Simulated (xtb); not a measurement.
**Frequency calculation of C2H4AlFS (part 1 of 2)**

The run: frequency calculation of C2H4AlFS. Method and program: GFN2-xTB (xtb 6.7.1).

The geometry was optimised with GFN2-xTB.

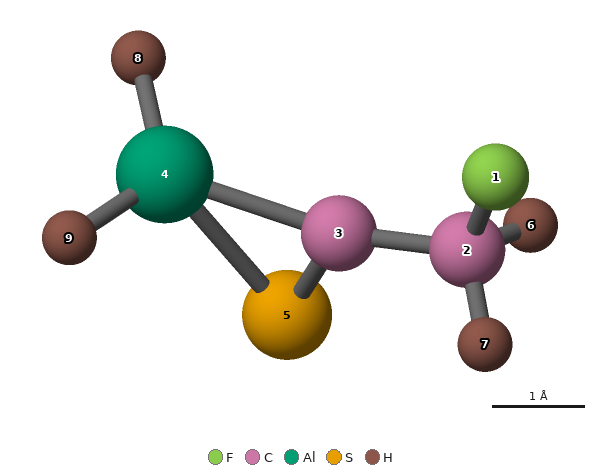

The structure as given in the input (ball-and-stick view, seen at a tilt; atoms are numbered from 1 in the order of the input). Sticks mark near contacts. Bond lengths as drawn: Al–C 2.02 Å, Al–H 1.53 Å, Al–S 2.36 Å, C–C 1.48 Å, C–F 1.37 Å, C–H 1.10 Å and C–S 1.67 Å.

**The input (struc.tmol)**
```
$coord
     -1.965882087448     -0.741150586078      3.908879591527  f
     -1.636616207493      1.146194483631      2.163037214030  c
     -0.099172827020      0.283912452964     -0.000018897261  c
      1.995059458812     -1.882942007838     -2.338082544954  al
      0.512248060602      2.331978729572     -2.332507852887  s
     -3.530348551503      1.739965329249      1.551181689399  h
     -0.726183955171      2.730238510337      3.150438011409  h
      0.604428900962     -3.547601751021     -4.262938678237  h
      4.846448310999     -2.060576263553     -1.840007430287  h
$end
```

**File detailed.inp**
```
$chrg 0
$spin 0
$hess
   step=0.0002
$end
```

Launch command:
```bash
xtb struc.tmol --input detailed.inp --hess --gfn 2 | tee run.log
```

**The program's output**
```
* xtb version 6.7.1
   ID    Z sym.   atoms
    1    9 f      1
    2    6 c      2, 3
    3   13 al     4
    4   16 s      5
    5    1 h      6-9

           -------------------------------------------------
          |                Calculation Setup                |
           -------------------------------------------------

          program call               : xtb struc.tmol --input detailed.inp --hess --gfn 2
          coordinate file            : struc.tmol
          omp threads                :                     1

           -------------------------------------------------
          |                 G F N 2 - x T B                 |
           -------------------------------------------------

      * Hamiltonian:
        H0-scaling (s, p, d)           1.850000    2.230000    2.230000
        zeta-weighting                 0.500000
      * Dispersion:
        s8                             2.700000
        a1                             0.520000
        a2                             5.000000
        s9                             5.000000
      * Repulsion:
        kExp                           1.500000    1.000000
        rExp                           1.000000
      * Coulomb:
        alpha                          2.000000
        third order                    shell-resolved
        anisotropic                    true
        a3                             3.000000
        a5                             4.000000
        cn-shift                       1.200000
        cn-exp                         4.000000
        max-rad                        5.000000

          ...................................................
          :                      SETUP                      :
          :.................................................:
          :  # basis functions                  36          :
          :  # atomic orbitals                  34          :
          :  # shells                           16          :
          :  # electrons                        28          :
          :  max. iterations                   250          :
          :  Hamiltonian                  GFN2-xTB          :
          :  restarted?                      false          :
          :  GBSA solvation                  false          :
          :  PC potential                    false          :
          :  electronic temp.          300.0000000     K    :
          :  accuracy                    1.0000000          :
          :  -> integral cutoff          0.2500000E+02      :
          :  -> integral neglect         0.1000000E-07      :
          :  -> SCF convergence          0.1000000E-05 Eh   :
          :  -> wf. convergence          0.1000000E-03 e    :
          :  Broyden damping             0.4000000          :
          :  net charge                          0          :
          :  unpaired electrons                  0          :
          ...................................................

 iter      E             dE          RMSdq      gap      omega  full diag
   1    -15.3288632 -0.153289E+02  0.136E+01    1.94       0.0  T
   2    -15.3767482 -0.478850E-01  0.104E+01    1.26       1.0  T
   3    -15.3426130  0.341352E-01  0.630E+00    1.84       1.0  T
   4    -15.4254160 -0.828030E-01  0.176E+00    1.15       1.0  T
   5    -15.4351348 -0.971884E-02  0.127E+00    1.35       1.0  T
   6    -15.4363443 -0.120948E-02  0.360E-01    1.30       1.0  T
   7    -15.4366078 -0.263520E-03  0.115E-01    1.32       1.0  T
   8    -15.4366138 -0.597852E-05  0.624E-02    1.32       1.0  T
   9    -15.4366179 -0.413210E-05  0.288E-02    1.32       1.2  T
  10    -15.4366189 -0.102001E-05  0.406E-03    1.32       8.2  T
  11    -15.4366189  0.506551E-08  0.402E-03    1.32       8.3  T
  12    -15.4366190 -0.236677E-07  0.175E-03    1.32      19.0  T
  13    -15.4366190 -0.321191E-08  0.339E-04    1.32      98.3  T
  14    -15.4366190 -0.221851E-09  0.754E-05    1.32     442.0  T

   *** convergence criteria satisfied after 14 iterations ***

         #    Occupation            Energy/Eh            Energy/eV
      -------------------------------------------------------------
         1        2.0000           -0.8274474             -22.5160
       ...           ...                  ...                  ...
         8        2.0000           -0.5096136             -13.8673
         9        2.0000           -0.4885042             -13.2929
        10        2.0000           -0.4808276             -13.0840
        11        2.0000           -0.4547100             -12.3733
        12        2.0000           -0.4493130             -12.2264
        13        2.0000           -0.4191419             -11.4054
        14        2.0000           -0.3932203             -10.7001 (HOMO)
        15                         -0.3445999              -9.3770 (LUMO)
        16                         -0.2257276              -6.1424
        17                         -0.1991571              -5.4193
        18                         -0.1921558              -5.2288
        19                         -0.1575721              -4.2878
       ...                                ...                  ...
        34                          0.9585786              26.0843
      -------------------------------------------------------------
                  HL-Gap            0.0486204 Eh            1.3230 eV
             Fermi-level           -0.3689101 Eh          -10.0386 eV

 SCC (total)                   0 d,  0 h,  0 min,  0.011 sec
 SCC setup                      ...        0 min,  0.000 sec (  0.999%)
 Dispersion                     ...        0 min,  0.000 sec (  0.517%)
 classical contributions        ...        0 min,  0.000 sec (  0.157%)
 integral evaluation            ...        0 min,  0.001 sec ( 12.672%)
 iterations                     ...        0 min,  0.006 sec ( 56.999%)
 molecular gradient             ...        0 min,  0.003 sec ( 27.287%)
 printout                       ...        0 min,  0.000 sec (  1.230%)

         :::::::::::::::::::::::::::::::::::::::::::::::::::::
         ::                     SUMMARY                     ::
         :::::::::::::::::::::::::::::::::::::::::::::::::::::
         :: total energy             -15.332611742351 Eh    ::
         :: gradient norm              0.000022223916 Eh/a0 ::
         :: HOMO-LUMO gap              1.323027791866 eV    ::
         ::.................................................::
         :: SCC energy               -15.436614317026 Eh    ::
         :: -> isotropic ES            0.041370220213 Eh    ::
         :: -> anisotropic ES          0.002245818751 Eh    ::
         :: -> anisotropic XC         -0.004065123120 Eh    ::
         :: -> dispersion             -0.005651756346 Eh    ::
         :: repulsion energy           0.104002574675 Eh    ::
         :: add. restraining           0.000000000000 Eh    ::
         :: total charge               0.000000000000 e     ::
         :::::::::::::::::::::::::::::::::::::::::::::::::::::

           -------------------------------------------------
          |                Numerical Hessian                |
           -------------------------------------------------
step length          :   0.00020
SCC accuracy         :   0.30000
Hessian scale factor :   1.00000
frozen atoms in %    :   0.00000    0
RMS gradient         :   0.00002
estimated CPU  time      0.01 min

writing file <hessian>.

 projected vibrational frequencies (cm⁻¹)
eigval :       -0.00    -0.00    -0.00     0.00     0.00     0.00
eigval :       85.86   148.29   168.39   256.27   324.93   415.91
eigval :      417.50   491.42   503.44   768.69   793.24   967.54
eigval :     1032.65  1165.88  1169.86  1274.78  1360.22  1834.92
eigval :     1848.99  2885.38  2894.96
           -------------------------------------------------
          |                Property Printout                |
           -------------------------------------------------

    * Orbital Energies and Occupations

         #    Occupation            Energy/Eh            Energy/eV
      -------------------------------------------------------------
         1        2.0000           -0.8274477             -22.5160
         2        2.0000           -0.7449443             -20.2710
         3        2.0000           -0.6621548             -18.0182
         4        2.0000           -0.6029564             -16.4073
         5        2.0000           -0.5701040             -15.5133
         6        2.0000           -0.5672533             -15.4357
         7        2.0000           -0.5504858             -14.9795
         8        2.0000           -0.5096136             -13.8673
         9        2.0000           -0.4885045             -13.2929
        10        2.0000           -0.4808279             -13.0840
        11        2.0000           -0.4547101             -12.3733
        12        2.0000           -0.4493132             -12.2264
        13        2.0000           -0.4191419             -11.4054
        14        2.0000           -0.3932204             -10.7001 (HOMO)
        15                         -0.3446002              -9.3770 (LUMO)
        16                         -0.2257275              -6.1424
        17                         -0.1991569              -5.4193
        18                         -0.1921557              -5.2288
        19                         -0.1575722              -4.2878
        20                         -0.1423591              -3.8738
        21                         -0.1294461              -3.5224
        22                         -0.0364535              -0.9920
        23                         -0.0098556              -0.2682
        24                         -0.0017376              -0.0473
        25                          0.0251826               0.6853
       ...                                ...                  ...
        34                          0.9585788              26.0843
      -------------------------------------------------------------
                  HL-Gap            0.0486202 Eh            1.3230 eV
             Fermi-level           -0.3689103 Eh          -10.0386 eV

     #   Z          covCN         q      C6AA      α(0)
     1   9 f        0.784    -0.244    11.695     4.040
     2   6 c        3.664     0.116    18.926     6.240
     3   6 c        2.788    -0.039    28.962     8.815
     4  13 al       3.418     0.385    93.007    19.652
     5  16 s        1.850    -0.123   146.199    20.351
     6   1 h        0.923     0.090     1.881     2.145
     7   1 h        0.923     0.090     1.882     2.145
     8   1 h        0.884    -0.137     7.096     4.170
     9   1 h        0.884    -0.137     7.097     4.170
```

Timing: the xtb run behind this (9 atoms in its input) took 0.58 s on one thread of Intel Xeon at 2.5 GHz (Skylake/Cascade Lake). The host was shared, so the time is rough.
